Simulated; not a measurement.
# Band structure of In₂Te₃

A single layer of In₂Te₃ with a hexagonal cell, 7.4 Å from its lowest to its highest nuclei, a = 4.405 Å in the plane. These bands were computed with PBE (a plane-wave cutoff of 420 eV and 6 × 6 × 1 k-points). Dots are the computed points. Zero is the top of the valence band.

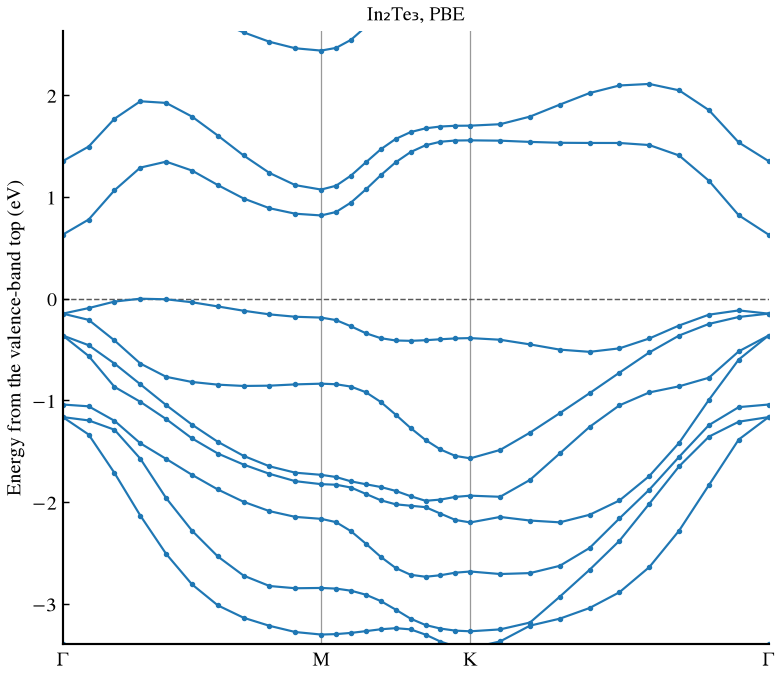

**Where on the path is the highest filled state?** Between Γ and M (about 30 % of the way from Γ).

**Where is the bottom of the conduction band?** At Γ.

**Is the gap on this path direct, and how large is it?** Indirect, 0.63 eV; the smallest vertical gap is 0.78 eV.

Spin–orbit coupling is left out.

Measured cost: 16 s on 4 threads of Arm Neoverse V2, shared host (SCF and bands, PBE, In2Te3, 5 atoms, k-mesh 6×6×1, cutoff 420 eV).
